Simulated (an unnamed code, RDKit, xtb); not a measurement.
**Isomers of C4H6BClO, a sample narrowed down**

Which of a sample of isomers of C4H6BClO is the most stable in the gas at 298.15 K, and what are its properties? The sample is small against all isomers, and the most stable one of this formula need not be in it.

Plan: many cheap relaxations first (GFN2-xTB), then density-functional screening, relaxation at PBE0-D3(BJ)/def2-SVP, vibrations (at GFN2-xTB) and a final energy. The numbers are computed, not measured.

## 1. Candidates

Isomers were taken from a list of plausible structures; this is a sample, not all of them. That gives 7 candidates.

| label | SMILES | spin |
| --- | --- | --- |
| c019 | C=CO/C=C\BCl | singlet |
| c183 | C#CCCOBCl | singlet |
| c233 | CC1=CCOB1Cl | singlet |
| c463 | C=C[C@@H]1O[C@@H]1BCl | singlet |
| c540 | C=CO/C=C/BCl | singlet |
| c676 | C#CB(Cl)COC | singlet |
| c885 | ClC1=CCBOC1 | singlet |

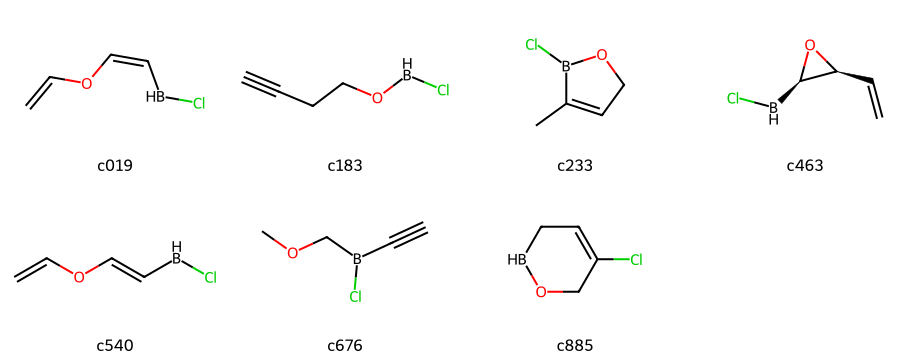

Structural formulas of the candidates.

Candidates are built by distance geometry, with a force field where one applies, in up to four conformers (letters a to d).

## 2. Cheap relaxation of all starts

All 20 starts are relaxed the same way. One of them, c676c (taken from a list of plausible isomers, embedded by distance geometry and UFF), in full:

File start.xyz:

```xyz
13
c676c
C      2.322537     1.165926    -2.586400
C      2.420148     0.998206    -1.421607
C      1.507346    -0.085715     0.881981
C      0.477435    -1.789395    -0.316013
B      2.563101     0.810455     0.170709
Cl     3.939849     1.649922     1.052581
O      1.619341    -1.468021     0.438344
H      2.249519     1.325886    -3.643275
H      0.492595     0.361529     0.776567
H      1.779212    -0.030652     1.952509
H      0.340139    -1.139164    -1.212099
H      0.607499    -2.831653    -0.693184
H     -0.453911    -1.778052     0.310241
```

On the command line:

```bash
$ xtb start.xyz --gfn 2 --opt
```

The program printed, cut to the lines that bear on the results:

```text
* xtb version 6.7.1
[...]
          :  # basis functions                  40          :
[...]
          :  # electrons                        38          :
[...]
          :  Hamiltonian                  GFN2-xTB          :
[...]
          :  net charge                          0          :
          :  unpaired electrons                  0          :
[...]
   *** convergence criteria satisfied after 14 iterations ***
[...]
   *** GEOMETRY OPTIMIZATION CONVERGED AFTER 36 ITERATIONS ***
[...]
   *** convergence criteria satisfied after 3 iterations ***
[...]
         ::                     SUMMARY                     ::
         :::::::::::::::::::::::::::::::::::::::::::::::::::::
         :: total energy             -21.412688701733 Eh    ::
         :: gradient norm              0.000664928486 Eh/a0 ::
         :: HOMO-LUMO gap              2.915165731326 eV    ::
         ::.................................................::
         :: SCC energy               -21.674964764303 Eh    ::
         :: -> isotropic ES            0.045913734067 Eh    ::
         :: -> anisotropic ES          0.000694145533 Eh    ::
         :: -> anisotropic XC          0.008786983039 Eh    ::
         :: -> dispersion             -0.008394342658 Eh    ::
         :: repulsion energy           0.262276062570 Eh    ::
         :: add. restraining           0.000000000000 Eh    ::
         :: total charge               0.000000000000 e     ::
         :::::::::::::::::::::::::::::::::::::::::::::::::::::
[...]
        19        2.0000           -0.3880870             -10.5604 (HOMO)
        20                         -0.2809566              -7.6452 (LUMO)
[...]
     #   Z          covCN         q      C6AA      α(0)
     1   6          1.909    -0.062    32.781     9.247
     2   6          1.903    -0.080    33.304     9.320
     3   6          3.626    -0.003    21.061     6.611
     4   6          3.650     0.037    20.264     6.466
     5   5          2.625     0.328    16.977     6.966
     6  17          0.848    -0.219   106.005    15.751
     7   8          1.700    -0.317    19.294     5.930
     8   1          0.928     0.091     1.868     2.137
     9   1          0.923     0.039     2.459     2.452
    10   1          0.924     0.071     2.079     2.255
    11   1          0.924     0.027     2.625     2.534
    12   1          0.925     0.059     2.205     2.322
    13   1          0.923     0.028     2.621     2.532
[...]
     #   Z sym  total        # sym  WBO       # sym  WBO       # sym  WBO
 ---------------------------------------------------------------------------
     1   6      3.962 --     2      2.842     8      0.967
     2   6      3.966 --     1      2.842     5      1.082
     3   6      3.936 --     5      0.997     7      0.981     9      0.948
                            10      0.939
     4   6      3.956 --     7      1.002    12      0.980    13      0.976
                            11      0.974
     5   5      3.351 --     6      1.121     2      1.082     3      0.997
     6  17      1.230 --     5      1.121
     7   8      2.066 --     4      1.002     3      0.981
     8   1      0.992 --     1      0.967
     9   1      0.998 --     3      0.948
    10   1      0.995 --     3      0.939
    11   1      0.999 --     4      0.974
[...]
molecular dipole:
                 x           y           z       tot (Debye)
 q only:       -0.303      -0.173      -0.426
   full:       -0.363       0.032      -0.352       1.287
molecular quadrupole (traceless):
[...]
          | TOTAL ENERGY              -21.412688701733 Eh   |
          | GRADIENT NORM               0.000664928486 Eh/α |
          | HOMO-LUMO GAP               2.915165731326 eV   |
           -------------------------------------------------
[...]
```

## 3. Distinct minima at GFN2-xTB

20 of the 20 relaxations converged; 3 ended on a minimum already found. 17 distinct structures remain:

```
label  start           SMILES after     spin  energy (kcal/mol)
c233a  drawn            CC1=CCOB1Cl  singlet                0.0
c885a  drawn            ClC1=CCBOC1  singlet               17.1
c183b  drawn              C#CCCOBCl  singlet               29.2
c183a  drawn              C#CCCOBCl  singlet               29.2
c540d  drawn           C=CO/C=C/BCl  singlet               49.3
c540a  drawn           C=CO/C=C/BCl  singlet               49.4
c540b  drawn           C=CO/C=C/BCl  singlet               50.0
c540c  drawn           C=CO/C=C/BCl  singlet               50.1
c019a  drawn           C=CO/C=C\BCl  singlet               50.8
c019c  drawn           C=CO/C=C\BCl  singlet               51.2
c019b  drawn           C=CO/C=C\BCl  singlet               51.3
c019d  drawn           C=CO/C=C\BCl  singlet               51.9
c463d  drawn  C=C[C@@H]1O[C@@H]1BCl  singlet               55.9
c463c  drawn  C=C[C@@H]1O[C@@H]1BCl  singlet               56.1
c676c  drawn            C#CB(Cl)COC  singlet               72.6
c676a  drawn            C#CB(Cl)COC  singlet               73.2
c676b  drawn            C#CB(Cl)COC  singlet               73.6
```

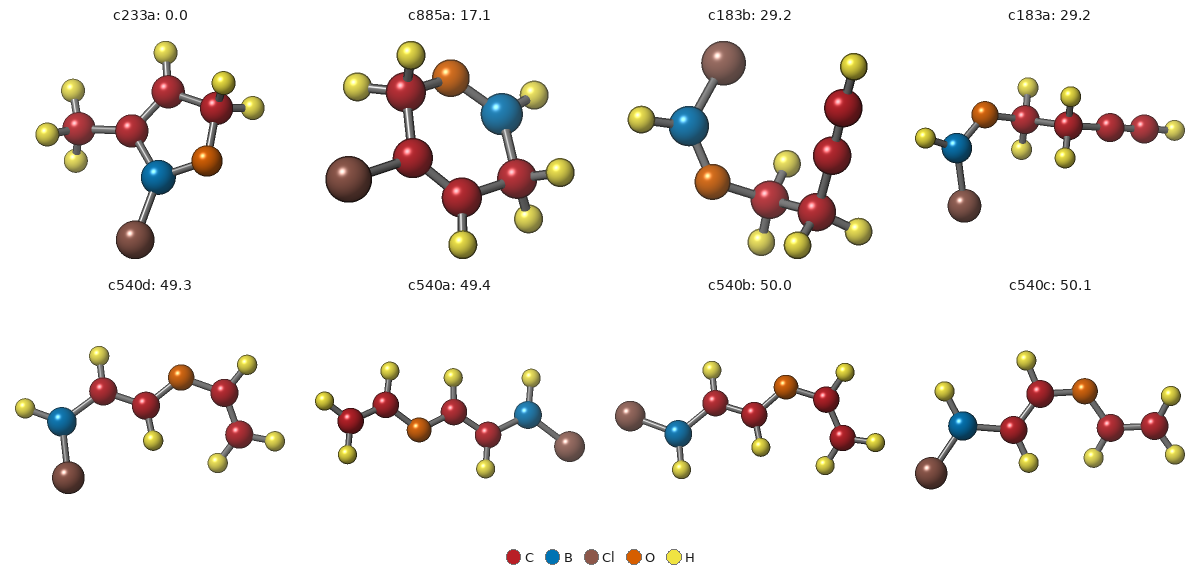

The 8 lowest minima that did not fall apart, with their GFN2-xTB energies in kcal/mol.

## 4. Screening with a density functional

A choice of the minima (the low ones first, few conformers of a pattern, up to a cap) and the lowest that fell apart get a single point at r2SCAN-D4/def2-SVP on the tight-binding geometry, and one at HF/STO-3G for comparison. The lowest singlets are also tried as triplets at the same geometry (label ending in t). The first, c233a:

File input.yaml:

```yaml
crystal:
  periodic: [false, false, false]
  atoms:
    - {symbol: C, position_ang: [-1.073242, -1.442067, 1.379528]}
    - {symbol: C, position_ang: [-0.855283, -0.623021, 0.154021]}
    - {symbol: C, position_ang: [-0.560793, 0.683070, 0.116135]}
    - {symbol: C, position_ang: [-0.413695, 1.168176, -1.290464]}
    - {symbol: B, position_ang: [-0.908799, -1.041982, -1.357699]}
    - {symbol: Cl, position_ang: [-1.233138, -2.562465, -2.076004]}
    - {symbol: O, position_ang: [-0.642931, 0.047255, -2.119796]}
    - {symbol: H, position_ang: [-0.341812, -2.248168, 1.419792]}
    - {symbol: H, position_ang: [-0.988222, -0.836861, 2.279296]}
    - {symbol: H, position_ang: [-2.060804, -1.899911, 1.347014]}
    - {symbol: H, position_ang: [-0.431971, 1.355512, 0.946721]}
    - {symbol: H, position_ang: [-1.143393, 1.945113, -1.542418]}
    - {symbol: H, position_ang: [0.588912, 1.557883, -1.496225]}
basis:
  gaussian:
    orbitals: def2-SVP
total_charge: 0
hamiltonian:
  xc: {name: r2SCAN}
  dispersion: d4
scf:
  lower_state_search: "off"
```

On the command line:

```bash
$ dft run input.yaml --threads 4 --pin off --max-ram 7830MiB --events-out events.jsonl --progress --plain --runs-dir runs
```

The program printed, cut to the lines that bear on the results:

```text
Warning: RAYON_NUM_THREADS=4 ignored (pool sized by the plan → 4); use --threads N
Functional definition: r2SCAN
  name "r2SCAN"
[...]
1472 factors; their error is unknown
[...]
mean field -19480.21425843 eV, -715.8846698338 hartree, gradient 8.7e-6 eV, S^2 0.000000; 0 other end points of the search recorded, 0 dependent functions left out
reference -19480.21426866 eV, -715.8846702096 hartree; 30, 30 occupied and 102, 102 virtual orbitals, 1472 factors
Total energy: -19480.29958441 eV, -715.8878055059 hartree
Checks for a lower state left out: stability, starts, cluster_reference, orbital_swaps, neighbouring_geometries, increment
```

It took 1.6 s on 4 threads of Arm Neoverse V2, shared host; peak memory 0.17 GiB.

Relative energies in kcal/mol, each column from its lowest structure that stays in one piece:

| label | SMILES | spin | GFN2-xTB | HF/STO-3G | r2SCAN-D4/def2-SVP |
| --- | --- | --- | --- | --- | --- |
| c233a | CC1=CCOB1Cl | singlet | 0.0 | 0.0 | 0.0 |
| c885a | ClC1=CCBOC1 | singlet | 17.1 | 36.9 | 40.4 |
| c183a | C#CCCOBCl | singlet | 29.2 | 57.6 | 52.5 |
| c183b | C#CCCOBCl | singlet | 29.2 | 58.0 | 52.7 |
| c233at | CC1=CCOB1Cl | triplet | – | – | 90.0 |
| c885at | ClC1=CCBOC1 | triplet | – | – | 133.1 |
| c183at | C#CCCOBCl | triplet | – | – | 180.8 |

## 5. Refinement at PBE0-D3(BJ)/def2-SVP

3 candidates are relaxed at PBE0-D3(BJ)/def2-SVP (chosen among the lowest in one piece). The first, c233a:

File input.yaml:

```yaml
crystal:
  periodic: [false, false, false]
  atoms:
    - symbol: C
      position_ang: [-1.073242, -1.442067, 1.379528]
    - symbol: C
      position_ang: [-0.855283, -0.623021, 0.154021]
    - symbol: C
      position_ang: [-0.560793, 0.683070, 0.116135]
    - symbol: C
      position_ang: [-0.413695, 1.168176, -1.290464]
    - symbol: B
      position_ang: [-0.908799, -1.041982, -1.357699]
    - symbol: Cl
      position_ang: [-1.233138, -2.562465, -2.076004]
    - symbol: O
      position_ang: [-0.642931, 0.047255, -2.119796]
    - symbol: H
      position_ang: [-0.341812, -2.248168, 1.419792]
    - symbol: H
      position_ang: [-0.988222, -0.836861, 2.279296]
    - symbol: H
      position_ang: [-2.060804, -1.899911, 1.347014]
    - symbol: H
      position_ang: [-0.431971, 1.355512, 0.946721]
    - symbol: H
      position_ang: [-1.143393, 1.945113, -1.542418]
    - symbol: H
      position_ang: [0.588912, 1.557883, -1.496225]
basis:
  gaussian: {orbitals: def2-SVP}
hamiltonian: {xc: {name: PBE0}, dispersion: d3bj}
scf: {lower_state_search: "off"}
relax: {f_tol: 0.006}
```

On the command line:

```bash
$ dft run input.yaml --threads 4 --pin off --max-ram 7830MiB --events-out events.jsonl --progress --plain --runs-dir runs
```

The program printed, cut to the lines that bear on the results:

```text
Warning: RAYON_NUM_THREADS=4 ignored (pool sized by the plan → 4); use --threads N
[...]
Functional definition: PBE0
  name "PBE0"
[...]
1477 factors; integrals over basis functions are off by at most 3.9e-4 eV
[...]
mean field -19472.87043446 eV, -715.6147892807 hartree, gradient 1.9e-6 eV, S^2 0.000000; 0 other end points of the search recorded, 0 dependent functions left out
[...]
reference -19472.87046237 eV, -715.6147903065 hartree; 30, 30 occupied and 102, 102 virtual orbitals, 1477 factors
relax step   1: F+E_penalty+E_count = -19473.15340295 eV  Δ(F+E_penalty+E_count) = +0.000e0 eV  max|allowed force component| = 1.197e0 eV/Å  Δτ_max = 0.0000 Å  (17 SCF iters, accepted)
[...]
relax step   5: F+E_penalty+E_count = -19473.21258163 eV  Δ(F+E_penalty+E_count) = -1.084e-5 eV  max|allowed force component| = 1.100e-2 eV/Å  Δτ_max = 0.0019 Å  (13 SCF iters, accepted)
[...]
Atom 4 at    -0.901477    -1.019496    -1.340774 Å, force     0.003320     0.000744    -0.000681 eV/Å
Atom 5 at    -1.234557    -2.597562    -2.037401 Å, force     0.000337     0.000925     0.000276 eV/Å
Atom 6 at    -0.639517     0.051253    -2.133416 Å, force    -0.000884     0.001273     0.000660 eV/Å
Atom 7 at    -0.354435    -2.283784     1.406638 Å, force     0.000501    -0.000795     0.000050 eV/Å
Atom 8 at    -0.980707    -0.873553     2.303506 Å, force     0.000362     0.000002    -0.000230 eV/Å
Atom 9 at    -2.074662    -1.912651     1.349643 Å, force    -0.000078     0.000632     0.000731 eV/Å
Atom 10 at    -0.433803     1.379343     0.954912 Å, force     0.000002     0.000174     0.000178 eV/Å
Atom 11 at    -1.138570     1.967424    -1.561896 Å, force    -0.000674     0.000409    -0.000768 eV/Å
Atom 12 at     0.593833     1.580664    -1.511173 Å, force     0.000405     0.000306     0.000044 eV/Å
Dipole moment:     0.085688     0.437032     0.426027 e Å
Checks for a lower state left out: stability, starts, cluster_reference, orbital_swaps, neighbouring_geometries, increment
```

It took 11 s on 4 threads of Arm Neoverse V2, shared host; peak memory 0.33 GiB.

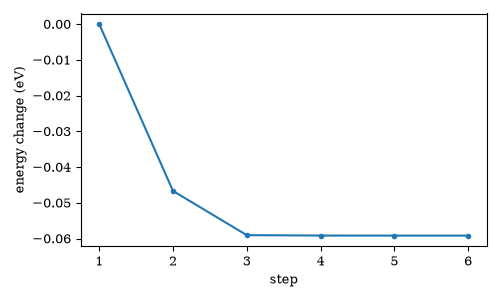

Energy along the run, all evaluated steps.

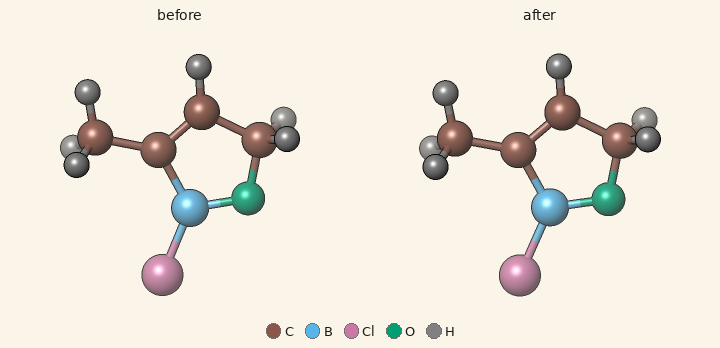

Before and after, at one scale.

After the run. Bond lengths: C1–C2 1.489 Å, C2–C3 1.349 Å, C3–C4 1.494 Å, C2–B5 1.555 Å, B5–Cl6 1.757 Å, C4–O7 1.414 Å, B5–O7 1.358 Å, C1–H8 1.102 Å, C1–H9 1.100 Å, C1–H10 1.102 Å, C3–H11 1.096 Å, C4–H12 1.105 Å, C4–H13 1.105 Å. Some angles: C1–C2–C3 127.8°, C1–C2–B5 129.4°, C3–C2–B5 102.8°, C2–C3–C4 111.7°, C3–C4–O7 106.5°, C2–B5–Cl6 128.5°, C2–B5–O7 110.6°, Cl6–B5–O7 120.9°, C4–O7–B5 108.4°, C2–C1–H8 110.7°.

[end of part 1 of 2]
